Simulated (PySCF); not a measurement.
NMR shielding calculation, with input and output: CH10F2OS4Si5

The run: NMR shielding calculation of CH10F2OS4Si5, SMILES CO[Si@@H]1S[Si@H](F)S[Si@H]([SiH3])S[Si@H](F)S1. Method and program: GIAO mPW1PW91/6-31G* NMR shielding, non-relativistic, gas phase (PySCF 2.14.0).

The geometry comes from this level: GFN2-xTB. Figures and captions count atoms from 1; the log counts them from 0 in places.

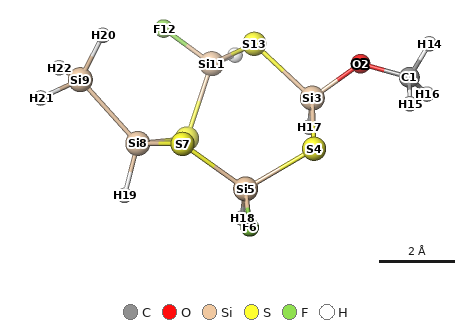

The input geometry (ball-and-stick view, seen at a tilt; atoms are numbered from 1 in the order of the input). Bond lengths as drawn: C–H 1.09 Å, C–O 1.40 Å, F–Si 1.60 to 1.61 Å, H–Si 1.44 to 1.46 Å, O–Si 1.60 Å, Si–Si 2.33 Å and S–Si 2.12 to 2.20 Å.

**The input**
```
{"job": {"xc": "mPW1PW91", "basis": "6-31G*", "kind": "nmr", "pop": false}, "charge": 0, "multiplicity": 1}
C     -4.592773     0.391130    -0.877623
O     -3.265107     0.826932    -0.983884
Si    -1.980353     0.313256    -0.180231
S     -2.078865    -1.825424    -0.051806
Si    -0.252958    -2.427420     0.892208
F     -0.402074    -4.013966     1.015344
S      1.465299    -2.074534    -0.313407
Si     2.700459    -0.629664     0.757168
Si     4.278096     0.151682    -0.765859
S      1.405344     0.888424     1.671599
Si     0.776115     2.109752     0.048492
F      2.087743     2.576925    -0.751338
S     -0.389379     1.076832    -1.396923
H     -5.117677     0.707488    -1.777814
H     -4.631898    -0.694745    -0.787994
H     -5.061513     0.839989    -0.000692
H     -1.891769     0.832594     1.175743
H     -0.147293    -1.924189     2.238585
H      3.034263    -1.299715     2.011632
H      3.688381     0.397104    -2.080657
H      5.325350    -0.866883    -0.873820
H      4.877361     1.383928    -0.249542
H      0.168498     3.287489     0.611125
```

The first line tells a small driver script what to run in PySCF; the rest is the geometry in Å.

Launched with:
```bash
OMP_NUM_THREADS=1 python <driver script> task.json out
```

**Log**
```
coarse grid: 25160 points
cycle   1  E = -3359.4627143627  dE =  1.607e+00  |g| = 1.046e+00  |ddm| = 4.834e+00
cycle   2  E = -3359.1495205254  dE =  3.132e-01  |g| = 1.674e+00  |ddm| = 2.826e+00
cycle   3  E = -3359.6880623453  dE = -5.385e-01  |g| = 1.299e-01  |ddm| = 1.829e+00
cycle   4  E = -3359.6918896085  dE = -3.827e-03  |g| = 5.333e-02  |ddm| = 2.477e-01
cycle   5  E = -3359.6926917362  dE = -8.021e-04  |g| = 1.302e-02  |ddm| = 8.445e-02
cycle   6  E = -3359.6927277397  dE = -3.600e-05  |g| = 3.966e-03  |ddm| = 1.906e-02
cycle   7  E = -3359.6927310333  dE = -3.294e-06  |g| = 8.427e-04  |ddm| = 5.197e-03
final grid: 205960 points
cycle   8  E = -3359.5196413681  dE = -1.933e-05  |g| = 6.244e-03  |ddm| = 3.147e-02
cycle   9  E = -3359.5196401325  dE =  1.236e-06  |g| = 6.794e-03  |ddm| = 1.565e-02
cycle  10  E = -3359.5196521039  dE = -1.197e-05  |g| = 7.408e-04  |ddm| = 7.940e-03
cycle  11  E = -3359.5196522222  dE = -1.184e-07  |g| = 1.533e-04  |ddm| = 9.299e-04
cycle  12  E = -3359.5196522272  dE = -4.971e-09  |g| = 3.908e-05  |ddm| = 2.259e-04
cycle  13  E = -3359.5196522276  dE = -4.020e-10  |g| = 1.080e-05  |ddm| = 7.015e-05
```

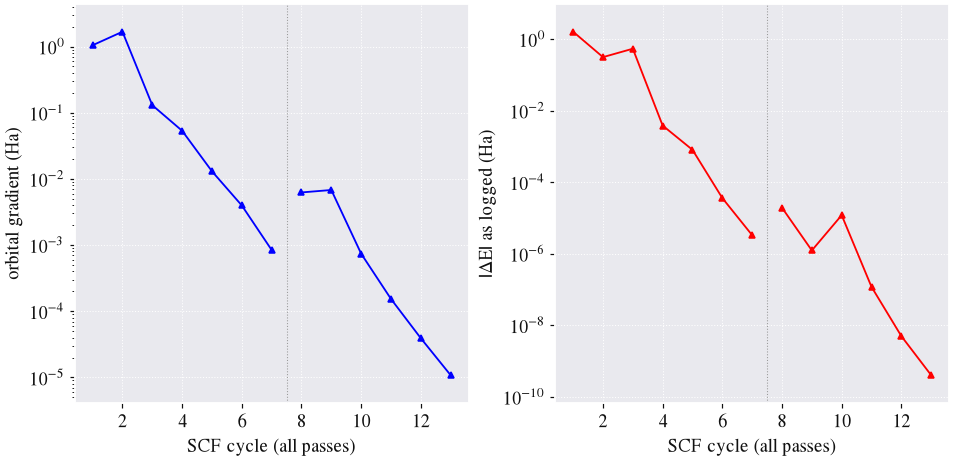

Convergence of the self-consistent field: orbital gradient and size of the energy change against the SCF cycle. The dotted line marks the change from a coarse to the final integration grid. The first 7 cycles use a coarse grid, the final grid takes over at cycle 8, and the field converges after 13 cycles in all.

```
converged SCF energy = -3359.5196522276

GIAO shielding tensors (ppm)
atom      isotropic    diamagn.    paramagn.     s11        s22        s33       span
  0 C      145.645     241.129     -95.483    119.862    124.319    192.755     72.893
  1 O      306.112     394.254     -88.141    268.513    306.420    343.405     74.892
  2 Si     401.500     883.185    -481.685    339.108    403.291    462.100    122.992
  3 S      685.353    1061.578    -376.224    612.989    707.032    736.040    123.050
  4 Si     374.114     878.118    -504.004    330.594    382.568    409.179     78.585
  5 F      337.978     460.928    -122.950    286.438    361.757    365.738     79.300
  6 S      668.494    1062.787    -394.294    535.636    680.522    789.323    253.687
  7 Si     398.249     882.963    -484.714    337.135    409.268    448.343    111.207
  8 Si     479.989     881.112    -401.123    468.114    479.949    491.904     23.790
  9 S      631.885    1063.988    -432.103    573.955    583.964    737.735    163.780
 10 Si     377.191     881.623    -504.432    338.708    378.460    414.405     75.697
 11 F      341.916     465.626    -123.710    281.156    364.477    380.115     98.958
 12 S      658.920    1063.811    -404.891    569.173    680.286    727.299    158.126
 13 H       28.498      27.312       1.186     23.714     26.067     35.713     11.998
 14 H       28.561      27.437       1.124     22.430     28.345     34.908     12.478
 15 H       28.756      27.141       1.614     24.314     26.007     35.946     11.632
 16 H       26.466      35.223      -8.757     23.426     26.262     29.709      6.284
 17 H       25.923      32.921      -6.998     22.689     25.445     29.635      6.945
 18 H       26.311      30.978      -4.667     22.312     24.393     32.228      9.916
 19 H       28.369      30.719      -2.350     24.794     28.538     31.776      6.982
 20 H       28.586      27.919       0.666     24.571     26.173     35.013     10.442
 21 H       28.623      28.743      -0.120     24.755     27.261     33.853      9.098
 22 H       26.311      31.300      -4.989     21.890     23.900     33.142     11.252
```

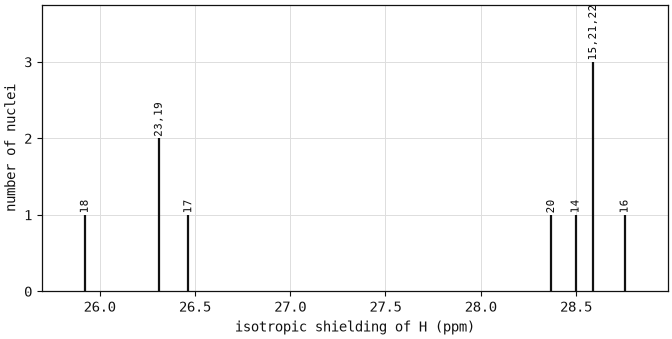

Isotropic shieldings of the hydrogen nuclei in this fixed geometry, labelled by atom number; shielding grows to the right, so chemical shift grows to the left. The least shielded is H18 (25.9 ppm), the most shielded H16 (28.8 ppm).

**Key numbers**

| quantity | value |
| --- | --- |
| outcome | converged |
| total energy | −3359.519652 hartree |
| HOMO | −7.49 eV |
| LUMO | −1.11 eV |
| dipole moment | 2.38 D |
| isotropic shielding, C | 145.6 ppm |
| isotropic shielding, O | 306.1 ppm |
| isotropic shielding, Si | 374.1 to 480.0 ppm |
| isotropic shielding, S | 631.9 to 685.4 ppm |
| isotropic shielding, F | 338.0 to 341.9 ppm |
| hardware | 1 CPU thread, shared host |
| wall time | 2.2 min |
| peak memory | 1.5 GiB |

Hardware: one thread of Intel Xeon Platinum 8488C. The machine was shared with other jobs.
